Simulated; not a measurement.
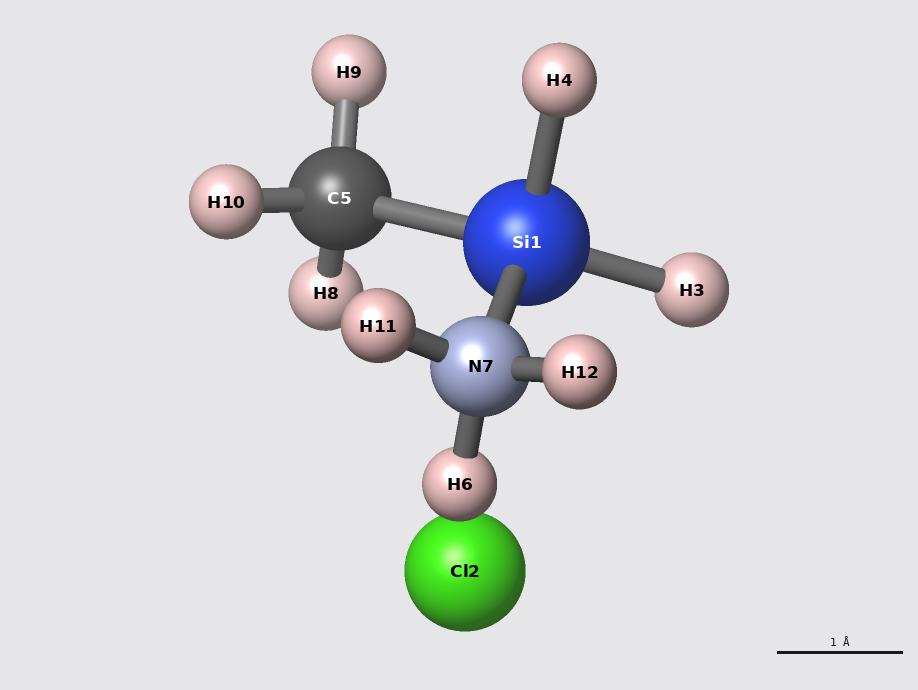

Source: calculation with the program.

The atoms are numbered. Geometry: start.

Which atoms are bonded, and how long are the bonds?

| bond | length (Å) |
| --- | --- |
| Si1–H3 | 1.480 |
| Si1–H4 | 1.516 |
| Si1–C5 | 1.863 |
| Si1–N7 | 1.885 |
| C5–H8 | 1.097 |
| C5–H9 | 1.102 |
| C5–H10 | 1.103 |
| H6–N7 | 1.068 |
| N7–H11 | 1.022 |
| N7–H12 | 1.022 |

Run time: the PBE0-D4/def2-SVP run behind this (12 atoms in its input) needed 67 s (wall time) on 4 threads of Arm Neoverse V1. The host was shared, and the program was a development build.
